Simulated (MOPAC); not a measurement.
# [C2H3BCl2]+ (SMILES [CH2][CH+]B(Cl)Cl): PM6

Aim: the electrostatic solvation energy at fixed shape (COSMO, dmf) of [C2H3BCl2]+ at PM6, from 2 runs. 

The calculation is run with MOPAC 23.2.5.

6 further runs of the same task are left out: 4 that didn't finish, 2 set aside as unsound or not needed.

**1. The structure to begin with**

The species is [C2H3BCl2]+ (8 atoms), meant as a doublet with charge +1. As SMILES, `[CH2][CH+]B(Cl)Cl`. Geometry: relaxed at GFN2-xTB. This is one conformer, not always the lowest.

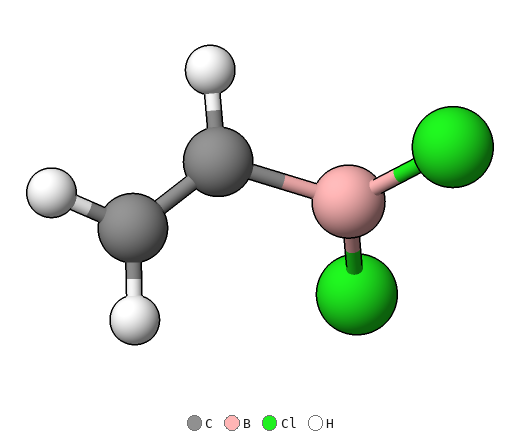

Viewed from a chosen angle; carbon grey, boron pink, chlorine green, hydrogen white.

**2. Energy and forces at PM6**

run.mop

```
PM6 BONDS GRADIENTS CHARGE=1 DISP 1SCF DOUBLET AUX(PRECISION=6) T=10M THREADS=1
C2H3BCl2 charge 1

C 0.032910 1 -0.814150 1 1.031200 1
C 0.068300 1 0.333400 1 0.405360 1
B -0.059630 1 0.556770 1 -1.204350 1
Cl -1.513670 1 -0.055230 1 -1.812130 1
Cl 1.174130 1 1.349160 1 -2.011460 1
H 0.262120 1 -0.875990 1 2.093370 1
H -0.175380 1 -1.774730 1 0.580170 1
H 0.211220 1 1.280770 1 0.917840 1
```

Started as:

```
$ mopac run.mop
```

run.out:

```text
MOPAC v23.2.5
PM6 CALCULATION RESULTS
[...]
           Empirical Formula: C2 H3 B Cl2  =     8 atoms
      MOLECULAR POINT GROUP   :   C1
[...]
     SCF FIELD WAS ACHIEVED
[...]
     *    WARNING - An energy term is incorrect or missing!
     *    FINAL HEAT OF FORMATION     =    186.49129 KCAL/MOL
     *    SUM OF CONTRIBUTIONS TO HoF =    185.26819 KCAL/MOL
     *                     DIFFERENCE =      1.22310 KCAL/MOL
          TOTAL ENERGY            =       -841.46329 EV
          ELECTRONIC ENERGY       =      -2510.78138 EV
          CORE-CORE REPULSION     =       1669.31809 EV
          COSMO AREA              =        129.54 SQUARE ANGSTROMS
          COSMO VOLUME            =        118.38 CUBIC ANGSTROMS
          GRADIENT NORM           =        224.49283          =       79.37020 PER ATOM
          IONIZATION POTENTIAL    =         15.926454 EV
          ALPHA SOMO LUMO (EV)    =        -16.047 -5.995
          BETA  SOMO LUMO (EV)    =        -15.926 -9.581
          NO. OF ALPHA ELECTRONS  =         14
[...]
                             CARTESIAN COORDINATES
   1    C        0.032910000    -0.814150000     1.031200000
   2    C        0.068300000     0.333400000     0.405360000
   3    B       -0.059630000     0.556770000    -1.204350000
   4   Cl       -1.513670000    -0.055230000    -1.812130000
   5   Cl        1.174130000     1.349160000    -2.011460000
   6    H        0.262120000    -0.875990000     2.093370000
   7    H       -0.175380000    -1.774730000     0.580170000
   8    H        0.211220000     1.280770000     0.917840000
           Empirical Formula: C2 H3 B Cl2  =     8 atoms
      MOLECULAR POINT GROUP   :   C1
[...]
              NET ATOMIC CHARGES AND DIPOLE CONTRIBUTIONS
  ATOM NO.   TYPE          CHARGE      No. of ELECS.   s-Pop       p-Pop       d-Pop
    1          C          -0.094925        4.0949     1.14671     2.94822
    2          C          -0.156032        4.1560     1.18213     2.97390
    3          B           0.263976        2.7360     1.01504     1.72098
    4         Cl           0.183710        6.8163     1.99157     4.82078     0.00394
    5         Cl           0.131162        6.8688     1.99137     4.87385     0.00362
    6          H           0.228269        0.7717     0.77173
    7          H           0.208653        0.7913     0.79135
    8          H           0.235186        0.7648     0.76481
 DIPOLE           X         Y         Z       TOTAL
 POINT-CHG.     0.106    -1.639     4.386     4.684
 HYBRID        -0.145    -0.033     0.154     0.214
 SUM           -0.040    -1.672     4.540     4.838
[...]
                    (S**2)  =    0.762944
[...]
 * JOB ENDED NORMALLY *
[...]
```

Wall time 0.12 s (1 thread of Arm Neoverse N1, shared host).

**3. A single-point energy at PM6 (COSMO dmf)**

mol.xyz

```xyz
8
PM6 energy
C      0.032910    -0.814150     1.031200
C      0.068300     0.333400     0.405360
B     -0.059630     0.556770    -1.204350
Cl    -1.513670    -0.055230    -1.812130
Cl     1.174130     1.349160    -2.011460
H      0.262120    -0.875990     2.093370
H     -0.175380    -1.774730     0.580170
H      0.211220     1.280770     0.917840
```

job.mop

```
PM6 DOUBLET CHARGE=1 DISP PRECISE EPS=37.2 1SCF AUX(PRECISION=9) THREADS=1
PM6 energy

C    0.000000  1    0.000000  1    0.000000  1     0   0   0
C    1.307593  1    0.000000  1    0.000000  1     1   0   0
B    1.630162  1  126.209793  1    0.000000  1     2   1   0
Cl   1.690613  1  111.893690  1   58.678704  1     3   2   1
Cl   1.673760  1  118.893735  1  237.382219  1     3   2   1
H    1.088378  1  120.747741  1  171.582263  1     1   2   3
H    1.081447  1  125.811414  1  354.131103  1     1   2   3
H    1.086541  1  122.888707  1  181.275109  1     2   1   3
```

Started as:

```
$ obabel mol.xyz -omopin -xk "PM6 DOUBLET CHARGE=1 DISP PRECISE EPS=37.2 1SCF AUX(PRECISION=9) THREADS=1" -O job.mop
$ mopac job.mop
```

job.out:

```text
MOPAC v23.2.5
PM6 CALCULATION RESULTS
[...]
           Empirical Formula: C2 H3 B Cl2  =     8 atoms
      MOLECULAR POINT GROUP   :   C1
[...]
     SCF FIELD WAS ACHIEVED
[...]
     *    WARNING - An energy term is incorrect or missing!
     *    FINAL HEAT OF FORMATION     =    128.10907 KCAL/MOL
     *    SUM OF CONTRIBUTIONS TO HoF =    126.88598 KCAL/MOL
     *                     DIFFERENCE =      1.22309 KCAL/MOL
          VAN DER WAALS AREA      =        129.54 SQUARE ANGSTROMS
          TOTAL ENERGY            =       -843.99499 EV
          ELECTRONIC ENERGY       =       -712.28429 EV
          CORE-CORE REPULSION     =       -131.71070 EV
          DIELECTRIC ENERGY       =         -2.70783 EV
          COSMO AREA              =        129.54 SQUARE ANGSTROMS
          COSMO VOLUME            =        118.63 CUBIC ANGSTROMS
          IONIZATION POTENTIAL    =         11.567943 EV
[...]
                             CARTESIAN COORDINATES
   1    C        0.000000000     0.000000000     0.000000000
   2    C        1.307593000     0.000000000     0.000000000
   3    B        2.270600744     1.315311458     0.000000000
   4   Cl        1.985048562     2.305686489     1.340070732
   5   Cl        3.385696827     1.501220729    -1.234289676
   6    H       -0.556443268    -0.925304170    -0.136929737
   7    H       -0.632775443     0.872399693     0.089675126
   8    H        1.897594488    -0.912171778    -0.020303599
           Empirical Formula: C2 H3 B Cl2  =     8 atoms
      MOLECULAR POINT GROUP   :   C1
[...]
              NET ATOMIC CHARGES AND DIPOLE CONTRIBUTIONS
  ATOM NO.   TYPE          CHARGE      No. of ELECS.   s-Pop       p-Pop       d-Pop
    1          C           0.036497        3.9635     1.16398     2.79952
    2          C          -0.075411        4.0754     1.20399     2.87142
    3          B           0.381062        2.6189     0.97371     1.64523
    4         Cl          -0.006639        7.0066     1.99115     5.01168     0.00381
    5         Cl          -0.015855        7.0159     1.99054     5.02173     0.00358
    6          H           0.224541        0.7755     0.77546
    7          H           0.217137        0.7829     0.78286
    8          H           0.238668        0.7613     0.76133
 DIPOLE           X         Y         Z       TOTAL
 POINT-CHG.    -5.942    -5.460    -0.189     8.071
 HYBRID        -0.085    -0.180     0.114     0.229
 SUM           -6.026    -5.640    -0.075     8.254
[...]
                    (S**2)  =    0.757783
[...]
 * JOB ENDED NORMALLY *
[...]
```

Run time: 0.3 s. Hardware: 1 thread of Arm Neoverse N1, shared host.

**4. Results**

At PM6:

```
                                            quantity           value
                             gas phase: total energy    -30.92321 Eh
               gas phase: HOMO energy (over α and β)       -15.93 eV
               gas phase: LUMO energy (over α and β)        -9.58 eV
gas phase: heat of formation at this unrelaxed shape  186.5 kcal/mol
                                     gas phase: ⟨S²⟩           0.763
                 gas phase: largest force on an atom      6.829 eV/Å
                            COSMO, dmf: total energy    -31.01624 Eh
              COSMO, dmf: HOMO energy (over α and β)       -11.57 eV
              COSMO, dmf: LUMO energy (over α and β)        -4.47 eV
                       COSMO, dmf: heat of formation  128.1 kcal/mol
                                    COSMO, dmf: ⟨S²⟩           0.758
    energy change from gas to solvent at fixed shape       -2.532 eV
```

The solvent model (COSMO, dmf) lowers the energy by 2.53 eV (−58 kcal/mol) at the same shape. It holds the electrostatic part alone, without cavity or dispersion terms. The largest force (gas phase) is 6.83 eV/Å: too large for a shape near rest, so the state or the gradient is in doubt.
